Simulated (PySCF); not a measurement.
# C3H9F3OSi2: what the fields show

Input file:

```
{"job": {"kind": "nmr", "xc": "PBE0", "basis": "pcSseg-1"}, "charge": 0, "multiplicity": 1}
F      1.239643     2.364488    -0.109236
Si     1.966230     1.187418     0.729856
C      1.395658    -0.441132    -0.076642
C     -0.083338    -0.357050    -0.436461
Si    -0.883587    -2.039152    -0.895890
O     -0.776335     0.137710     0.741322
C     -1.683527     1.090220     0.520904
F     -2.052989     1.614183     1.699370
F     -2.833359     0.587852    -0.029133
H      1.518288     1.366537     2.097260
H      3.385218     1.423006     0.508502
H      1.552015    -1.270847     0.612010
H      1.958807    -0.667912    -0.981959
H     -0.209365     0.384592    -1.234415
H     -0.100639    -2.586301    -2.006944
H     -2.267837    -1.816215    -1.297015
H     -0.780127    -2.881257     0.292535
H     -1.353520     1.910179    -0.145722
```

Command:

```sh
OMP_NUM_THREADS=1 python probes_run.py task.json out
```

Geometry: GFN2-xTB.

The calculation used PySCF, PBE0/pcSseg-1, SCF density, gas phase, non-relativistic.

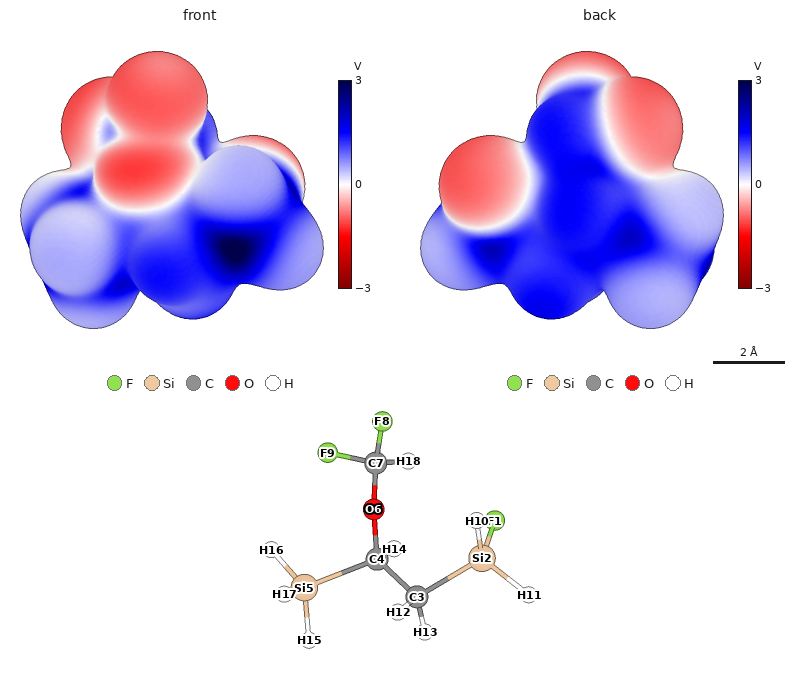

Figure 1. The electrostatic potential painted on the density surface at 0.004 e/bohr³, seen from the front and from behind; red is negative and blue positive. The bare structure is drawn below in the same view.

Where is the surface potential most negative and most positive?

Answer. The most negative region (about −1.1 V) lies over O6, the most positive (about +2.8 V) over Si2. O6 is a likely acceptor of a hydrogen bond.

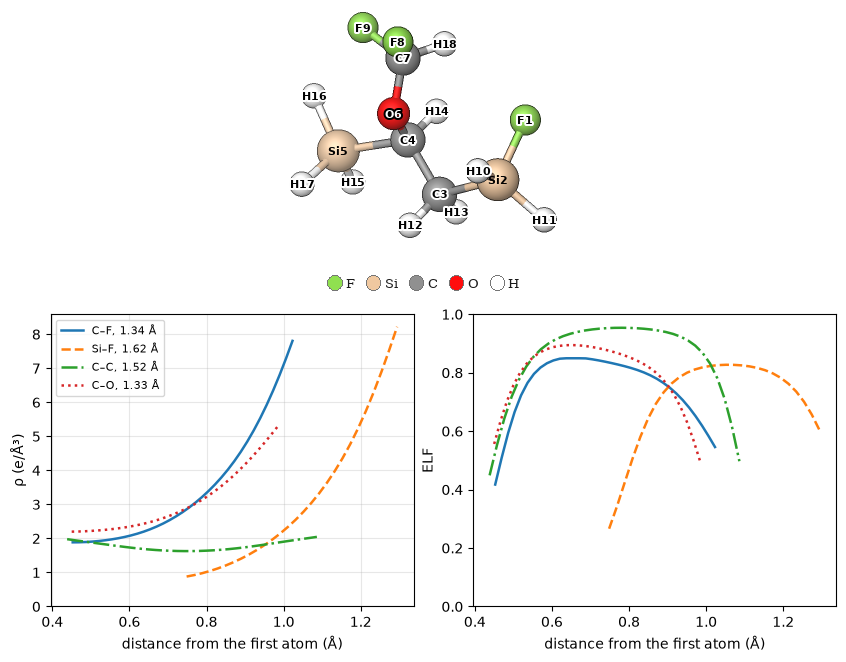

Figure 2. Total electron density and ELF along straight lines between neighbouring atoms. The curves leave out the atomic cores. The structure is drawn too.

What can be read from the curves?

Answer. C–F (1.34 Å): ρ at the midpoint is about 2.4 e/Å³; the ELF peaks at about 0.85 between the atoms: a shared but strongly polarised pair.
Si–F (1.62 Å): ρ at the midpoint is about 1 e/Å³; the ELF peaks at about 0.85 in the valence shell of F, 0.6 Å from its nucleus, and is about 0.50 at the midpoint.
C–C (1.52 Å): ρ is about 1.6 e/Å³ halfway; the ELF peaks at about 0.95 between the atoms: a shared electron pair.
C–O (1.33 Å): ρ is about 2.5 e/Å³ halfway; the ELF peaks at about 0.90 between the atoms: a polar covalent bond.

The PBE0/pcSseg-1 NMR shielding run behind this (18 atoms in its input) took 43 s (wall time) on one thread of Arm Neoverse V2, with a peak memory of 1 GiB. The host was shared, so the time is rough.
